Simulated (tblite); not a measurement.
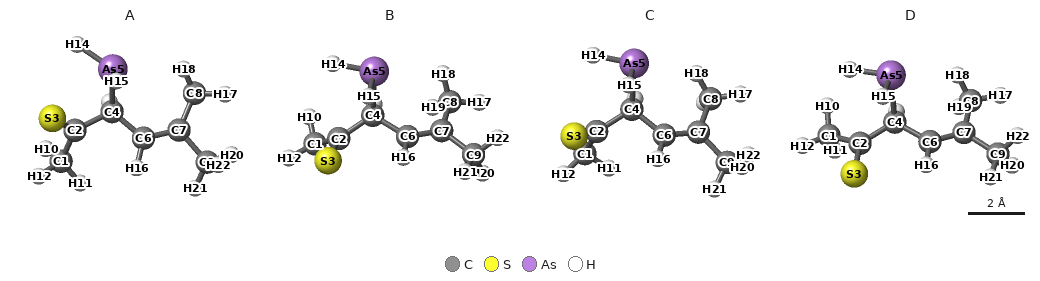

4 geometries from one relaxation of C₇H₁₃AsS, in shuffled order. The picture is a ball-and-stick view, seen at a tilt.

The calculation used tblite 0.8.0, GFN2-xTB geometry optimisation, gas phase. 

**Put them in the order of the run, from the start to the converged end.**

A, C, B, D. They are steps 0, 51, 98, 190, at +2.788 eV, +0.241 eV, +0.122 eV relative to the last. The atom that moves furthest after the best rigid fit is the S atom (2.13 Å). Largest moves by element: S 2.13 Å, H 1.69 Å, C 1.03 Å, As 0.23 Å. Near-neighbour distances that change, for instance: As–S 2.797 → 3.772 Å, C–S 1.447 → 1.634 Å, As–C 1.925 → 2.049 Å, As–H 1.575 → 1.504 Å. Bond angles that change, for instance: H–As–H 112.9° → 89.6°, C–As–H 111.9° → 94.0°, C–As–H 108.7° → 95.5°. Groups turn about C–C by about 80°, C–C by about 40°, C–C by about 30°. Over 190 geometry steps the energy falls by 2.788 eV.

Cost: the GFN2-xTB geometry optimisation behind this (22 atoms in its input) needed 3.5 s of wall time on one thread of Arm Neoverse N1, with a peak memory of 0.18 GiB. The host was shared, so the time is rough.
